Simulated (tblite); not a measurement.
# Geometry relaxation of CH7BClSi2 (part 1 of 2)

System: CH7BClSi2, multiplicity 2.
Method: GFN2-xTB geometry optimisation, gas phase (tblite 0.8.0).

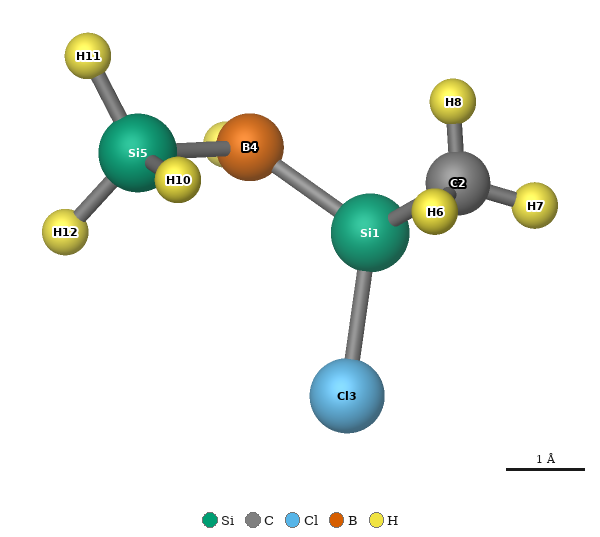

Figure 1. The starting structure (ball-and-stick view, seen at a tilt; atoms are numbered from 1 in the order of the input).

Input file
```
{"job": {"kind": "relax", "xc": "GFN2-xTB", "basis": "xTB"}, "charge": 0, "multiplicity": 2}
Si    -0.339231     0.801651    -0.982493
C     -1.842591    -0.253052    -1.080655
Cl    -0.685222     2.885798    -0.747106
B      1.177308     0.050882    -0.011600
Si     1.013703     0.079025     1.941721
H     -2.472613    -0.038719    -0.266409
H     -2.337159    -0.079726    -1.997778
H     -1.556239    -1.263457    -1.018242
H      2.207324     0.284216    -0.448553
H     -0.336639     0.086342     2.302743
H      1.665515    -1.047661     2.484394
H      1.645804     1.297907     2.416630
```

The first line tells a small driver script what to run in tblite; the rest is the geometry in Å.

Run as:
```bash
OMP_NUM_THREADS=1 python <driver script> task.json out
```

The program's output
```
step      E/eV     max force
  0    -405.06068    2.802
  1    -405.34718    1.416
  2    -405.48565    1.163
  3    -405.53365    0.865
  4    -405.62622    0.775
  5    -405.67457    0.677
  6    -405.73017    0.523
  7    -405.75332    0.395
  8    -405.77438    0.365
  9    -405.79135    0.410
 10    -405.81340    0.475
 11    -405.83589    0.450
 12    -405.86305    0.482
 13    -405.89187    0.475
 14    -405.91273    0.395
 15    -405.92568    0.330
 16    -405.93679    0.302
 17    -405.94947    0.405
 18    -405.96425    0.365
 19    -405.97612    0.337
 20    -405.98358    0.280
 21    -405.99102    0.288
 22    -406.00288    0.421
 23    -406.02309    0.502
 24    -406.04996    0.547
 25    -406.07900    0.600
 26    -406.10892    0.600
 27    -406.14180    0.565
 28    -406.16856    0.503
 29    -406.18542    0.646
 30    -406.21079    0.391
 31    -406.22070    0.326
 32    -406.23384    0.268
 33    -406.24425    0.370
 34    -406.25918    0.370
 35    -406.27199    0.291
 36    -406.28145    0.234
 37    -406.28722    0.287
 38    -406.29213    0.308
 39    -406.29591    0.211
 40    -406.29967    0.188
 41    -406.30401    0.181
 42    -406.30818    0.226
 43    -406.31091    0.183
 44    -406.31349    0.168
 45    -406.31561    0.189
 46    -406.31830    0.183
 47    -406.32093    0.155
 48    -406.32278    0.101
 49    -406.32420    0.128
 50    -406.32553    0.148
 51    -406.32678    0.132
 52    -406.32768    0.069
 53    -406.32813    0.054
 54    -406.32846    0.055
 55    -406.32903    0.067
 56    -406.32972    0.065
 57    -406.33025    0.046
 58    -406.33053    0.032
 59    -406.33068    0.036
 60    -406.33088    0.038
 61    -406.33120    0.058
 62    -406.33154    0.054
 63    -406.33175    0.029
 64    -406.33185    0.029
 65    -406.33193    0.027
 66    -406.33204    0.033
 67    -406.33222    0.039
 68    -406.33242    0.033
 69    -406.33262    0.040
 70    -406.33280    0.040
 71    -406.33300    0.038
 72    -406.33327    0.044
 73    -406.33357    0.041
 74    -406.33384    0.046
 75    -406.33407    0.049
 76    -406.33435    0.046
 77    -406.33478    0.057
 78    -406.33535    0.057
 79    -406.33587    0.048
 80    -406.33616    0.030
 81    -406.33627    0.025
 82    -406.33636    0.028
 83    -406.33650    0.029
 84    -406.33664    0.030
 85    -406.33673    0.021
 86    -406.33677    0.012
 87    -406.33679    0.010
 88    -406.33681    0.012
 89    -406.33684    0.017
 90    -406.33686    0.015
 91    -406.33688    0.009
 92    -406.33690    0.009
 93    -406.33691    0.012
 94    -406.33693    0.014
 95    -406.33695    0.014
 96    -406.33697    0.010
 97    -406.33699    0.010
 98    -406.33700    0.009
 99    -406.33701    0.010
100    -406.33703    0.010
101    -406.33704    0.013
102    -406.33706    0.017
103    -406.33708    0.018
104    -406.33710    0.019
105    -406.33714    0.023
106    -406.33717    0.020
107    -406.33722    0.026
108    -406.33728    0.028
109    -406.33736    0.027
110    -406.33747    0.040
111    -406.33761    0.045
112    -406.33782    0.060
113    -406.33816    0.098
114    -406.33874    0.128
115    -406.33948    0.133
116    -406.33557    0.268
117    -406.34082    0.156
118    -406.34107    0.043
119    -406.34176    0.054
120    -406.34219    0.147
121    -406.34281    0.064
122    -406.34350    0.050
123    -406.34542    0.141
124    -406.34677    0.159
125    -406.34819    0.110
126    -406.34939    0.162
127    -406.35025    0.131
128    -406.35109    0.109
129    -406.35209    0.139
130    -406.35308    0.078
131    -406.35355    0.107
132    -406.35422    0.061
133    -406.35499    0.064
134    -406.35558    0.064
135    -406.35632    0.053
136    -406.35667    0.040
137    -406.35678    0.072
138    -406.35705    0.037
139    -406.35728    0.031
140    -406.35761    0.032
141    -406.35781    0.054
142    -406.35799    0.061
143    -406.35817    0.050
144    -406.35848    0.050
145    -406.35873    0.048
146    -406.35898    0.046
147    -406.35919    0.034
148    -406.35935    0.030
149    -406.35945    0.022
150    -406.35953    0.046
151    -406.35964    0.026
152    -406.35977    0.020
153    -406.35987    0.027
154    -406.35996    0.028
155    -406.36002    0.026
156    -406.36008    0.024
157    -406.36014    0.019
158    -406.36018    0.020
159    -406.36020    0.011
160    -406.36021    0.005
```

Trajectory as extended XYZ (Å, eV, eV/Å), 28 frames, from step=0 to step=160
```
12
Properties=species:S:1:pos:R:3:forces:R:3 step=0 energy=-405.06068
Si   -0.3392    0.8017   -0.9825    2.3520   0.6910   1.3570
C    -1.8426   -0.2531   -1.0807   -0.2690   0.4430  -0.2930
Cl   -0.6852    2.8858   -0.7471   -0.1350  -0.6420  -0.4860
B     1.1773    0.0509   -0.0116   -1.1270   1.1480  -0.6160
Si    1.0137    0.0790    1.9417    0.8180   0.1530  -1.7490
H    -2.4726   -0.0387   -0.2664   -1.0610   0.2090   0.8520
H    -2.3372   -0.0797   -1.9978   -0.9290  -0.0430  -0.8740
H    -1.5562   -1.2635   -1.0182    0.2630  -1.2000  -0.0060
H     2.2073    0.2842   -0.4486    0.9810  -0.0490  -0.2650
H    -0.3366    0.0863    2.3027   -1.6250   0.0090   0.7780
H     1.6655   -1.0477    2.4844    0.5990  -0.9800   0.9450
H     1.6458    1.2979    2.4166    0.1320   0.2620   0.3590
12
Properties=species:S:1:pos:R:3:forces:R:3 step=6 energy=-405.73017
Si   -0.3018    0.8448   -0.8244    0.3680  -0.3490  -0.1300
C    -1.8757   -0.2129   -1.0914   -0.0190   0.0530   0.1040
Cl   -0.7556    2.8318   -0.8948   -0.3080   0.2390  -0.3130
B     1.2899    0.1944   -0.0810   -0.1410   0.0630   0.2960
Si    1.0286    0.0206    1.8660    0.2050   0.1330   0.2070
H    -2.5638   -0.0348   -0.2730   -0.2060   0.0030   0.0880
H    -2.4302   -0.0937   -2.0187    0.1080   0.2110  -0.0330
H    -1.5777   -1.2564   -1.0370   -0.0290  -0.0580   0.0220
H     2.3859    0.2556   -0.4952   -0.0550   0.0500  -0.0560
H    -0.3883    0.0787    2.3788    0.3780  -0.1360  -0.1760
H     1.6957   -1.0881    2.5952   -0.1550   0.1110  -0.0280
H     1.6330    1.2632    2.4683   -0.1460  -0.3210   0.0200
12
Properties=species:S:1:pos:R:3:forces:R:3 step=12 energy=-405.86305
Si   -0.2569    0.8272   -0.8289   -0.4340   0.0190   0.0990
C    -1.8964   -0.1918   -1.0543    0.0990   0.0170  -0.0280
Cl   -0.8931    2.8014   -1.1086    0.0630  -0.2710  -0.1970
B     1.3502    0.2636   -0.0298   -0.3970   0.0380  -0.2700
Si    1.1034    0.0027    1.8772   -0.0050  -0.0020   0.4290
H    -2.6449   -0.0269   -0.2688    0.3280   0.0590  -0.1550
H    -2.3956   -0.0005   -2.0115    0.1620   0.0160   0.1980
H    -1.6283   -1.2524   -1.0332   -0.1570   0.1640   0.0150
H     2.4084    0.2704   -0.5142    0.2140   0.0960  -0.0770
H    -0.2993    0.0105    2.3458   -0.1180  -0.0780  -0.0910
H     1.6738   -1.1062    2.6559    0.1230  -0.1070  -0.0590
H     1.6187    1.2052    2.5630    0.1230   0.0510   0.1370
12
Properties=species:S:1:pos:R:3:forces:R:3 step=18 energy=-405.96425
Si   -0.2939    0.8216   -0.7834    0.0850   0.2610  -0.1200
C    -1.8897   -0.1758   -1.0360   -0.1510  -0.0550  -0.0140
Cl   -0.9801    2.7030   -1.3803    0.1590  -0.0970  -0.0960
B     1.3248    0.3039   -0.0034    0.2700  -0.0220   0.2450
Si    1.1561    0.0056    1.9472   -0.0410  -0.2370  -0.2460
H    -2.6231    0.0283   -0.2628   -0.0890   0.0470   0.0740
H    -2.3375    0.0845   -1.9916   -0.1350  -0.0760  -0.0570
H    -1.7035   -1.2441   -1.0263    0.0210  -0.0750  -0.0040
H     2.3869    0.3431   -0.5237   -0.1760   0.1190   0.0960
H    -0.2815   -0.0753    2.2929   -0.0520   0.0170   0.1250
H     1.7200   -1.1604    2.6646    0.0680   0.0750  -0.1260
H     1.6615    1.1688    2.6956    0.0400   0.0430   0.1230
12
Properties=species:S:1:pos:R:3:forces:R:3 step=24 energy=-406.04996
Si   -0.2962    0.8708   -0.7873   -0.1050  -0.5360  -0.0200
C    -1.9217   -0.1518   -1.0190    0.0460   0.0810   0.0000
Cl   -0.9192    2.5658   -1.7728    0.1780   0.2320  -0.1360
B     1.3151    0.3969    0.0907   -0.3240   0.1840  -0.3490
Si    1.1665   -0.0560    1.9906    0.0460   0.4480   0.1230
H    -2.6392    0.1021   -0.2400    0.0110  -0.0910   0.0150
H    -2.3943    0.0830   -1.9731    0.0080   0.0470   0.0250
H    -1.7782   -1.2312   -1.0083    0.1190   0.1110   0.1850
H     2.3400    0.5322   -0.4786    0.0220   0.0740   0.2080
H    -0.2772   -0.1557    2.3473    0.1730  -0.0950   0.1240
H     1.8534   -1.2066    2.5791    0.0030  -0.2310   0.0050
H     1.6910    1.0536    2.8641   -0.1760  -0.2240  -0.1800
12
Properties=species:S:1:pos:R:3:forces:R:3 step=30 energy=-406.21079
Si   -0.3376    0.8276   -0.9277   -0.0480   0.3650  -0.0310
C    -1.9843   -0.1144   -1.0033   -0.1520  -0.1310   0.0510
Cl   -0.6108    2.4134   -2.2724    0.0920  -0.3420   0.1670
B     1.1684    0.5634    0.1592    0.2490  -0.0480   0.1480
Si    1.1776   -0.0809    2.0277   -0.1820  -0.1320  -0.1450
H    -2.6562    0.1632   -0.1930    0.0460   0.0790  -0.0100
H    -2.5143    0.0429   -1.9380   -0.0500   0.0040  -0.0600
H    -1.8020   -1.1807   -0.8953   -0.0240  -0.0400  -0.0170
H     2.2162    0.8740   -0.2788    0.0880   0.1230  -0.0100
H    -0.2063   -0.2866    2.5277    0.1120  -0.2240  -0.0160
H     2.0108   -1.2767    2.3497   -0.2800   0.1060  -0.1270
H     1.6785    0.8580    3.0367    0.1500   0.2390   0.0490
12
Properties=species:S:1:pos:R:3:forces:R:3 step=36 energy=-406.28145
Si   -0.3591    0.8604   -0.9262    0.1460  -0.1740   0.0570
C    -2.0148   -0.1041   -0.9908    0.1020   0.1060   0.0660
Cl   -0.4583    2.2320   -2.4704   -0.0340  -0.1020   0.0390
B     1.1488    0.6486    0.1923    0.0130   0.1350   0.1510
Si    1.1634   -0.0685    2.0373   -0.0810  -0.0260  -0.1400
H    -2.6566    0.2163   -0.1718   -0.0420  -0.0250  -0.0420
H    -2.5639    0.0361   -1.9230    0.0790  -0.0320   0.0960
H    -1.8325   -1.1698   -0.8482   -0.0440   0.1220  -0.0550
H     2.1901    1.0731   -0.1883   -0.1500   0.0010  -0.0030
H    -0.1500   -0.4576    2.5943   -0.0320   0.0370  -0.0510
H     1.9616   -1.2977    2.2095    0.0590  -0.0240  -0.0040
H     1.7113    0.8343    3.0778   -0.0170  -0.0190  -0.1150
12
Properties=species:S:1:pos:R:3:forces:R:3 step=42 energy=-406.30818
Si   -0.3414    0.8330   -0.9378    0.0220   0.0420   0.0180
C    -2.0153   -0.0792   -0.9656    0.0010  -0.0110  -0.0190
Cl   -0.3679    2.0781   -2.5884   -0.0330  -0.0910   0.0460
B     1.1114    0.7382    0.2528    0.0210  -0.0190  -0.0520
Si    1.1461   -0.0930    2.0336    0.0830   0.1100   0.0740
H    -2.6583    0.2565   -0.1561   -0.0080   0.0190   0.0100
H    -2.5598    0.0424   -1.8978   -0.0190   0.0720  -0.0480
H    -1.8569   -1.1436   -0.8224    0.0000  -0.0690   0.0590
H     2.1210    1.2220   -0.1244    0.0120   0.0470   0.0700
H    -0.1409   -0.5366    2.6109   -0.0080   0.0560  -0.0540
H     1.9763   -1.3140    2.1094    0.0250   0.0090   0.0180
H     1.7256    0.7994    3.0785   -0.0950  -0.1650  -0.1200
12
Properties=species:S:1:pos:R:3:forces:R:3 step=48 energy=-406.32278
Si   -0.3332    0.8258   -0.9273    0.0070  -0.0110  -0.0330
C    -2.0198   -0.0651   -0.9477   -0.0180   0.0200   0.0260
Cl   -0.3497    1.9122   -2.6855    0.0190  -0.0110   0.0390
B     1.1088    0.7988    0.2789    0.0470  -0.0220  -0.0870
Si    1.1547   -0.1091    2.0167    0.0220  -0.0760   0.0300
H    -2.6635    0.2939   -0.1484    0.0020   0.0220   0.0320
H    -2.5483    0.0878   -1.8872   -0.0050  -0.0810   0.0190
H    -1.8933   -1.1340   -0.7869   -0.0160   0.0360  -0.0470
H     2.0980    1.3537   -0.0555   -0.0360   0.0200   0.0400
H    -0.1351   -0.5653    2.5802    0.0070   0.0170  -0.0760
H     2.0034   -1.3253    2.0664   -0.0570   0.0600  -0.0240
H     1.7178    0.7298    3.0888    0.0270   0.0260   0.0820
12
Properties=species:S:1:pos:R:3:forces:R:3 step=54 energy=-406.32846
Si   -0.3229    0.8088   -0.9383   -0.0080  -0.0230  -0.0150
C    -2.0254   -0.0530   -0.9333    0.0040  -0.0160  -0.0100
Cl   -0.2967    1.8127   -2.7421    0.0080   0.0070   0.0170
B     1.0995    0.8248    0.2898   -0.0080   0.0270   0.0210
Si    1.1599   -0.1150    2.0116   -0.0230  -0.0030  -0.0270
H    -2.6568    0.3257   -0.1319    0.0180  -0.0030  -0.0240
H    -2.5554    0.0831   -1.8741   -0.0340  -0.0010   0.0230
H    -1.9142   -1.1222   -0.7679    0.0030   0.0050   0.0240
H     2.0514    1.4619    0.0105    0.0360   0.0200  -0.0340
H    -0.1322   -0.5884    2.5507   -0.0050  -0.0040  -0.0390
H     2.0111   -1.3236    2.0053   -0.0090  -0.0210   0.0110
H     1.7217    0.6885    3.1124    0.0160   0.0120   0.0510
12
Properties=species:S:1:pos:R:3:forces:R:3 step=60 energy=-406.33088
Si   -0.3179    0.7965   -0.9389    0.0090   0.0140   0.0090
C    -2.0252   -0.0573   -0.9344    0.0050  -0.0080   0.0150
Cl   -0.3001    1.8207   -2.7299    0.0100   0.0110  -0.0090
B     1.1084    0.8323    0.2885    0.0130   0.0130  -0.0070
Si    1.1643   -0.1085    2.0123    0.0080   0.0280  -0.0250
H    -2.6494    0.3296   -0.1321    0.0070  -0.0030   0.0190
H    -2.5690    0.0765   -1.8679    0.0260  -0.0040   0.0020
H    -1.9157   -1.1250   -0.7607   -0.0130  -0.0110   0.0140
H     2.0614    1.4666   -0.0045   -0.0200  -0.0100  -0.0080
H    -0.1403   -0.5826    2.5164   -0.0200   0.0020   0.0030
H     2.0021   -1.3268    2.0130    0.0020  -0.0100  -0.0010
H     1.7212    0.6813    3.1310   -0.0260  -0.0220  -0.0140
12
Properties=species:S:1:pos:R:3:forces:R:3 step=66 energy=-406.33204
Si   -0.3130    0.7924   -0.9386    0.0030   0.0000   0.0000
C    -2.0213   -0.0605   -0.9230    0.0100   0.0110   0.0050
Cl   -0.2831    1.8005   -2.7385   -0.0090   0.0060  -0.0150
B     1.1114    0.8505    0.2885   -0.0130  -0.0180  -0.0020
Si    1.1623   -0.1070    2.0008   -0.0060  -0.0260   0.0200
H    -2.6396    0.3376   -0.1215   -0.0050  -0.0020   0.0080
H    -2.5629    0.0729   -1.8576    0.0010  -0.0060   0.0050
H    -1.9246   -1.1284   -0.7425    0.0210   0.0030   0.0100
H     2.0539    1.4967   -0.0032    0.0200   0.0090  -0.0050
H    -0.1496   -0.5824    2.4908    0.0030   0.0040  -0.0110
H     1.9971   -1.3294    1.9998   -0.0160   0.0110  -0.0150
H     1.7092    0.6602    3.1377   -0.0100   0.0060  -0.0010
```

The GFN2-xTB geometry optimisation behind this (12 atoms in its input) took 3.5 s on one thread of Arm Neoverse V1. The host was shared with other jobs.
